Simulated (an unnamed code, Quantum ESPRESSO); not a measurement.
# 2H-WSeTe, 1 layer against a metal electrode: the electrode's level over the Fermi level at a withheld member of a series

Method. Quantum ESPRESSO 7.5, PBE, GBRV ultrasoft. The slab is relaxed neutral under PBE-D3(BJ), then held. ESM with bc3: vacuum below and a metal electrode about 6 Å above the top atoms. Fermi-Dirac smearing of 0.004 Ry and a dense mesh. Charges are set per cell from the starting area. The series steps the charge of the slab (positive: electrons removed).

```
charge of the slab  electrode's level over the Fermi level (eV)
     1 ×10¹³ e/cm²                                        6.127
     2 ×10¹³ e/cm²                                        7.110
     3 ×10¹³ e/cm²                                        8.077
   4.5 ×10¹³ e/cm²                                        9.516
     6 ×10¹³ e/cm²                                       10.948
     8 ×10¹³ e/cm²                                       12.855
```

**Question.** What is the electrode's level over the Fermi level at 7 ×10¹³ e/cm²?

**Fit.** The rows at 6 ×10¹³ e/cm² and 8 ×10¹³ e/cm² give a slope of (12.855 − (10.948))/(8 − (6)) = 0.9535, so a straight line gives 11.902 eV. A parabola through these and the row at 4.5 ×10¹³ e/cm² gives 11.902 eV.

**Check.** 11.901 eV. The line misses by +0.001 and the parabola by +0.001 eV. Both misses are under 5 % of the step from the nearer row.

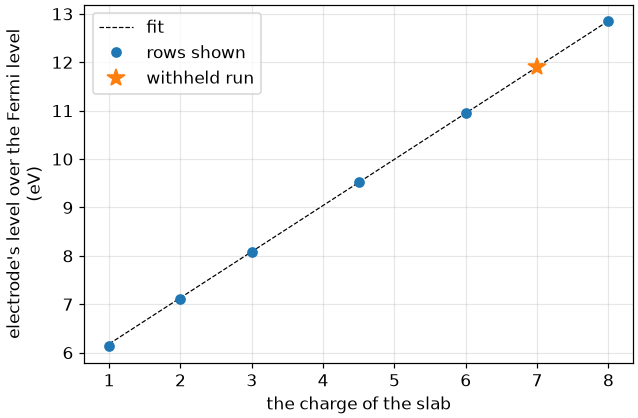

The rows shown, the fit and the withheld run.

**Limits.** Vacuum fills the gap; ions don't answer the charge; added electrons can spill towards the electrode at the most negative charges. Charges count on the starting cell, which the relaxation changed by some per cent. Members without a usable value, or on the other side of zero field or charge, are not listed.

Measured cost of this study's runs, whether or not they are used above (Quantum ESPRESSO's pw.x, SCF, PBE, TeWSe, 3 atoms, k-mesh 24×24×1, cutoff 40 Ry): 10 runs, 75 s to 2.1 min each, on 4 MPI ranks of Arm Neoverse V1, shared host.

[Logs are printed without paths, hosts, clocks, repeated set-up lines and the standing remarks that a program may print on its own settings, such as how far it seeks lower states.]
